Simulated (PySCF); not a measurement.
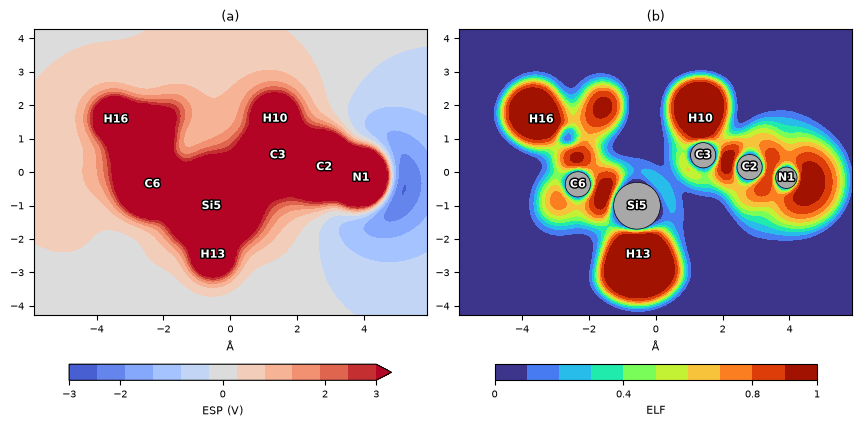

Figure. C7H11NSi. (a) molecular electrostatic potential; (b) ELF on the plane of atoms C6, Si5 and H13. Grey discs cover the atomic cores in the ELF map.

Geometry: GFN2-xTB.

All numbers below come from PySCF, PBE0/pcSseg-1, SCF density, gas phase, non-relativistic.

```xyz
20

N    -4.4132    0.0549   -0.2756
C    -3.2958    0.2969   -0.3354
C    -1.8878    0.5645   -0.3810
C    -1.2741    0.6796    1.0393
Si   -0.0352   -0.7325    0.6598
C     1.7704   -0.2280    0.5064
C     2.2162    0.7547   -0.5427
C     2.5875   -0.6831   -0.6727
C    -1.0816   -0.6359   -0.9426
H    -1.7275    1.4734   -0.9670
H    -2.0027    0.4572    1.8160
H    -0.8741    1.6699    1.2438
H    -0.1830   -1.9625    1.4426
H     2.3094   -0.1773    1.4445
H     1.4787    1.1541   -1.2225
H     2.9869    1.4648   -0.2821
H     2.0980   -1.2703   -1.4349
H     3.6151   -0.9684   -0.5039
H    -1.7159   -1.5005   -1.1281
H    -0.5766   -0.4008   -1.8769
```

Question: What do the fields say about this system?

Answer:
- Atoms in the plane: N, C, Si and H.
- C–N (1.14 Å): the ELF peaks at about 0.85 between the atoms: a short, multiple covalent bond.
- C–C (1.43 Å): the ELF peaks at about 0.95 between the atoms: a covalent bond.
- C–Si (1.88 Å): the ELF peaks at about 0.95 between the atoms, as expected for a covalent bond.
- C–H (1.09 Å): the ELF climbs to about 1 towards the hydrogen, as it does in any bond to H; an ordinary covalent bond to hydrogen.
- Si–H (1.47 Å): the ELF climbs to about 1 towards the hydrogen.
- The ELF also peaks beside N1, away from the bonds: lone-pair regions.
- Outside the dense part of the molecule the potential is most negative (−2.5 V) near N1.

Run time: the PBE0/pcSseg-1 NMR shielding run behind this (20 atoms in its input) took 52 s (wall time) on one thread of Arm Neoverse V1, with a peak memory of 1 GiB. The host was shared, so the time is rough.
